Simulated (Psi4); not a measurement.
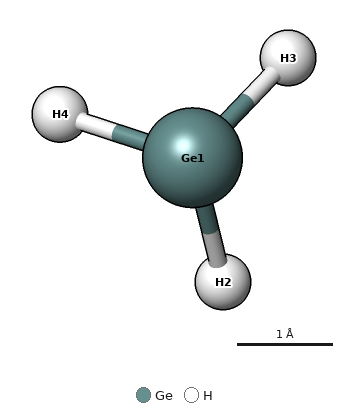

*The structure as given in the input (ball-and-stick view, seen on its broad side; atoms are numbered from 1 in the order of the input). Sticks mark near contacts.*

Bond lengths as drawn: Ge–H 1.75 to 1.76 Å.

# Property calculation, with input and output: GeH₃ (charge −1) (part 1 of 2)

The run: property calculation of GeH₃, charge −1, SMILES [H][Ge-]([H])[H]. Method and program: OLCCD/def2-SVP, RHF (Psi4 1.11).

The geometry comes from this level: GFN2-xTB.

### The input (input.dat)
```
memory 1600 mb

molecule {
  -1 1
  Ge    -0.007520     0.005800     0.768010
  H      1.421950    -0.031460    -0.244430
  H     -0.677460     1.249470    -0.271720
  H     -0.736970    -1.223820    -0.251850
  units angstrom
}

set {
  basis def2-SVP
  cc_type conv
}

e, wfn = energy("olccd", return_wfn=True)
oeprop(wfn, "WIBERG_LOWDIN_INDICES", "DIPOLE", "MULTIPOLE(3)", "ESP_AT_NUCLEI")
print_variables()
```

Hardware: 1 thread of Intel Xeon (Sapphire Rapids), 64 GiB of memory available, shared host.

Launched with:
```bash
psi4 input.dat output.dat -n 1
```

### The program's output
```
Psi4 1.11 release

   => Loading Basis Set <=

    Name: DEF2-SVP
    Role: ORBITAL
    Keyword: BASIS

         ---------------------------------------------------------
                                   SCF
                              RHF Reference
                        1 Threads,   1525 MiB Core
         ---------------------------------------------------------

  ==> Geometry <==

    Molecular point group: c1
    Full point group: C1

    Geometry (in Angstrom), charge = -1, multiplicity = 1:

       Center              X                  Y                   Z               Mass
    ------------   -----------------  -----------------  -----------------  -----------------
         GE          -0.000393989392     0.000304005777     0.040237607407    73.921177761000
         H            1.429076010608    -0.036955994223    -0.972202392593     1.007825032230
         H           -0.670333989392     1.243974005777    -0.999492392593     1.007825032230
         H           -0.729843989392    -1.229315994223    -0.979622392593     1.007825032230

  Running in c1 symmetry.

  Rotational constants: A =      2.76764  B =      2.75096  C =      2.74666 [cm^-1]
  Rotational constants: A =  82971.82956  B =  82471.74450  C =  82342.76519 [MHz]
  Nuclear repulsion =   29.605011999962702

  Charge       = -1
  Multiplicity = 1
  Electrons    = 36
  Nalpha       = 18
  Nbeta        = 18

  ==> Algorithm <==

  SCF Algorithm Type is PK.
  DIIS enabled.
  MOM disabled.
  Fractional occupation disabled.
  Guess Type is SAD.
  Energy threshold   = 1.00e-08
  Density threshold  = 1.00e-08
  Integral threshold = 1.00e-12

  ==> Primary Basis <==

  Basis Set: DEF2-SVP
    Blend: DEF2-SVP
    Number of shells: 21
    Number of basis functions: 47
    Number of Cartesian functions: 50
    Spherical Harmonics?: true
    Max angular momentum: 2

  ==> Integral Setup <==

  Using in-core PK algorithm.
   Calculation information:
      Number of atoms:                   4
      Number of AO shells:              21
      Number of primitives:             45
      Number of atomic orbitals:        50
      Number of basis functions:        47

      Integral cutoff                 1.00e-12
      Number of threads:                 1

  Performing in-core PK
  Using 1273512 doubles for integral storage.
  We computed 26796 shell quartets total.
  Whereas there are 26796 unique shell quartets.

  ==> DiskJK: Disk-Based J/K Matrices <==

    J tasked:                  Yes
    K tasked:                  Yes
    wK tasked:                  No
    Memory [MiB]:             1144
    Schwarz Cutoff:          1E-12

  Minimum eigenvalue in the overlap matrix is 1.5848624777E-02.
  Reciprocal condition number of the overlap matrix is 4.3144098346E-03.
    Using symmetric orthogonalization.

  ==> Pre-Iterations <==

  SCF Guess: Superposition of Atomic Densities via on-the-fly atomic UHF (no occupation information).

   -------------------------
    Irrep   Nso     Nmo
   -------------------------
     A         47      47
   -------------------------
    Total      47      47
   -------------------------

  ==> Iterations <==

                        Total Energy        Delta E     RMS |[F,P]|

   @RHF iter SAD: -2072.19937108713248   -2.07220e+03   0.00000e+00
   @RHF iter   1: -2075.32131616162678   -3.12195e+00   4.64065e-02 DIIS/ADIIS
   @RHF iter   2: -2076.11567846338630   -7.94362e-01   4.16115e-02 DIIS/ADIIS
   @RHF iter   3: -2076.78953859968897   -6.73860e-01   4.90807e-03 DIIS/ADIIS
   @RHF iter   4: -2076.79947599322986   -9.93739e-03   3.96793e-04 DIIS/ADIIS
   @RHF iter   5: -2076.79979096844045   -3.14975e-04   6.45910e-05 DIIS
   @RHF iter   6: -2076.79980865815060   -1.76897e-05   1.51579e-05 DIIS
   @RHF iter   7: -2076.79980943292276   -7.74772e-07   1.72700e-06 DIIS
   @RHF iter   8: -2076.79980945053740   -1.76146e-08   3.69616e-07 DIIS
   @RHF iter   9: -2076.79980945132502   -7.87622e-10   7.04661e-08 DIIS
   @RHF iter  10: -2076.79980945134321   -1.81899e-11   1.21591e-08 DIIS
   @RHF iter  11: -2076.79980945134412   -9.09495e-13   8.41155e-10 DIIS
  Energy and wave function converged.

  ==> Post-Iterations <==

    Orbital Energies [Eh]
    ---------------------

    Doubly Occupied:

       1A   -404.946498     2A    -51.872523     3A    -45.973227
       4A    -45.973226     5A    -45.972560     6A     -6.926868
       7A     -4.903756     8A     -4.903751     9A     -4.900330
      10A     -1.377136    11A     -1.377134    12A     -1.373415
      13A     -1.373396    14A     -1.370953    15A     -0.424406
      16A     -0.178638    17A     -0.178058    18A     -0.087222

    Virtual:

      19A      0.343588    20A      0.343915    21A      0.403644
      22A      0.599072    23A      0.692617    24A      0.692646
      25A      0.760284    26A      0.789481    27A      0.789665
      28A      0.792666    29A      0.848720    30A      0.848905
      31A      0.998327    32A      1.199999    33A      1.200730
      34A      1.913977    35A      1.947853    36A      1.948549
      37A      2.082843    38A      2.083603    39A      2.135591
      40A      2.403816    41A      2.417728    42A      2.421162
      43A      3.047129    44A      3.047336    45A      3.069919
      46A      3.146899    47A      3.146988

    Final Occupation by Irrep:
              A
    DOCC [    18 ]
    NA   [    18 ]
    NB   [    18 ]

  @RHF Final Energy: -2076.79980945134412

   => Energetics <=

    Nuclear Repulsion Energy =             29.6050119999627022
    One-Electron Energy =               -2964.5834490253087097
    Two-Electron Energy =                 858.1786275740017800
    Total Energy =                      -2076.7998094513441174

Computation Completed

Properties will be evaluated at   0.000000,   0.000000,   0.000000 [a0]

Properties computed using the SCF density matrix

 Multipole Moments:

 ------------------------------------------------------------------------------------
     Multipole            Electronic (a.u.)      Nuclear  (a.u.)        Total (a.u.)
 ------------------------------------------------------------------------------------

 L = 1.  Multiply by 2.5417464519 to convert [e a0] to [Debye]
 Dipole X            :         -0.0359438            0.0307843           -0.0051594
 Dipole Y            :          0.0311335           -0.0237535            0.0073800
 Dipole Z            :          3.9085482           -3.1439633            0.7645849
 Magnitude           :                                                    0.7646379

 ------------------------------------------------------------------------------------

	total time  =          1 seconds =       0.02 minutes
 MINTS: Wrapper to libmints.

   Calculation information:
      Number of threads:                 1
      Number of atoms:                   4
      Number of AO shells:              21
      Number of SO shells:              21
      Number of primitives:             45
      Number of atomic orbitals:        50
      Number of basis functions:        47

      Number of irreps:                  1
      Integral cutoff                 1.00e-12
      Number of functions per irrep: [  47 ]

 OEINTS: Overlap, kinetic, potential, dipole, and quadrupole integrals
         stored in file 35.

      Computing two-electron integrals...done
      Computed 513532 non-zero two-electron integrals.
        Stored in file 33.

  Module OCC Options:
  ----------------------------------------------------------------------------
  ACTIVE                        => (empty)
  BASIS_RELATIVISTIC            => (empty)
  BENCH                         => (empty)
  CACHELEVEL                    => (empty)
  CCL_ENERGY                    => (empty)
  CC_MAXITER                    => (empty)
  CC_TYPE                       => CONV            !
  CEPA_OS_SCALE                 => (empty)
  CEPA_SOS_SCALE                => (empty)
  CEPA_SS_SCALE                 => (empty)
  CEPA_TYPE                     => (empty)
  CI_TYPE                       => (empty)
  CUBEPROP_BASIS_FUNCTIONS      => (empty)
  CUBEPROP_FILEPATH             => (empty)
  CUBEPROP_ISOCONTOUR_THRESHOLD => (empty)
  CUBEPROP_ORBITALS             => (empty)
  CUBEPROP_TASKS                => (empty)
  CUBIC_BASIS_TOLERANCE         => (empty)
  CUBIC_BLOCK_MAX_POINTS        => (empty)
  CUBIC_GRID_OVERAGE            => (empty)
  CUBIC_GRID_SPACING            => (empty)
  CUTOFF                        => (empty)
  DDX                           => (empty)
  DEBUG                         => (empty)
  DERTYPE                       => (empty)
  DF_BASIS_CC                   => (empty)
  DIE_IF_NOT_CONVERGED          => (empty)
  DIIS_MAX_VECS                 => (empty)
  DIIS_MIN_VECS                 => (empty)
  DKH_ORDER                     => (empty)
  DOCC                          => (empty)
  DO_DIIS                       => (empty)
  DO_LEVEL_SHIFT                => (empty)
  DO_SCS                        => (empty)
  DO_SOS                        => (empty)
  E3_SCALE                      => (empty)
  EA_POLES                      => (empty)
  EKT_EA                        => (empty)
  EKT_IP                        => (empty)
  EP_EA_POLES                   => (empty)
  EP_IP_POLES                   => (empty)
  EP_MAXITER                    => (empty)
  EXTERNAL_POTENTIAL_SYMMETRY   => (empty)
  E_CONVERGENCE                 => 1e-06           !
  FREEZE_CORE                   => (empty)
  FREEZE_CORE_POLICY            => (empty)
  FROZEN_DOCC                   => (empty)
  FROZEN_UOCC                   => (empty)
  INTEGRAL_PACKAGE              => (empty)
  IP_POLES                      => (empty)
  LEVEL_SHIFT                   => (empty)
  LITERAL_CFOUR                 => (empty)
  LS_THC_BASIS_TOLERANCE        => (empty)
  LS_THC_DF                     => (empty)
  LS_THC_PRUNING_SCHEME         => (empty)
  LS_THC_RADIAL_POINTS          => (empty)
  LS_THC_SPHERICAL_POINTS       => (empty)
  LS_THC_S_EPSILON              => (empty)
  LS_THC_WEIGHTS_TOLERANCE      => (empty)
  MAT_NUM_COLUMN_PRINT          => (empty)
  MAX_MOGRAD_CONVERGENCE        => (empty)
  MAX_RADIAL_MOMENT             => (empty)
  MBIS_D_CONVERGENCE            => (empty)
  MBIS_MAXITER                  => (empty)
  MBIS_PRUNING_SCHEME           => (empty)
  MBIS_RADIAL_POINTS            => (empty)
  MBIS_SPHERICAL_POINTS         => (empty)
  MOGRAD_DAMPING                => (empty)
  MOLDEN_WITH_VIRTUAL           => (empty)
  MO_MAXITER                    => (empty)
  MO_READ                       => (empty)
  MO_STEP_MAX                   => (empty)
  MO_WRITE                      => (empty)
  MP2_OS_SCALE                  => (empty)
  MP2_SOS_SCALE                 => (empty)
  MP2_SOS_SCALE2                => (empty)
  MP2_SS_SCALE                  => (empty)
  MP2_TYPE                      => (empty)
  MP_TYPE                       => (empty)
  NAT_ORBS                      => (empty)
  NUM_FROZEN_DOCC               => (empty)
  NUM_FROZEN_UOCC               => (empty)
  NUM_GPUS                      => (empty)
  OCC_ORBS_PRINT                => (empty)
  OEPROP                        => (empty)
  OPT_METHOD                    => (empty)
  ORBITAL_OPTIMIZER_PACKAGE     => (empty)
  ORB_OPT                       => TRUE            !
  ORB_RESP_SOLVER               => (empty)
  ORTH_TYPE                     => (empty)
  OS_SCALE                      => (empty)
  PARENT_SYMMETRY               => (empty)
  PCG_BETA_TYPE                 => (empty)
  PCG_CONVERGENCE               => (empty)
  PCG_MAXITER                   => (empty)
  PCM                           => (empty)
  PE                            => (empty)
  PRINT                         => (empty)
  PRINT_NOONS                   => (empty)
  PROPERTIES                    => (empty)
  PROPERTIES_ORIGIN             => (empty)
  PUREAM                        => (empty)
  QC_MODULE                     => (empty)
  RAS1                          => (empty)
  RAS2                          => (empty)
  RAS3                          => (empty)
  RAS4                          => (empty)
  RELATIVISTIC                  => (empty)
  RELAXED                       => (empty)
  REMP_A                        => (empty)
  RESTRICTED_DOCC               => (empty)
  RESTRICTED_UOCC               => (empty)
  RMS_MOGRAD_CONVERGENCE        => (empty)
  R_CONVERGENCE                 => (empty)
  SCF_TYPE                      => (empty)
  SCREENING                     => (empty)
  SCS_TYPE                      => (empty)
  SOCC                          => (empty)
  SOS_TYPE                      => (empty)
  SPIN_SCALE_TYPE               => NONE            !
  SS_SCALE                      => (empty)
  SYMMETRIZE                    => (empty)
  TPDM_ABCD_TYPE                => (empty)
  WFN                           => (empty)
  WFN_TYPE                      => OCEPA           !
  WRITER_FILE_LABEL             => (empty)
  ZORA_BASIS_TOLERANCE          => (empty)
  ZORA_NR_DEBUG                 => (empty)
  ZORA_PRUNING_SCHEME           => (empty)
  ZORA_RADIAL_POINTS            => (empty)
  ZORA_SPHERICAL_POINTS         => (empty)
```

Timing: the Psi4 run behind this (4 atoms in its input) took 6.3 s of wall time on one thread of Intel Xeon Platinum 8488C (Sapphire Rapids). The machine was shared with other jobs.
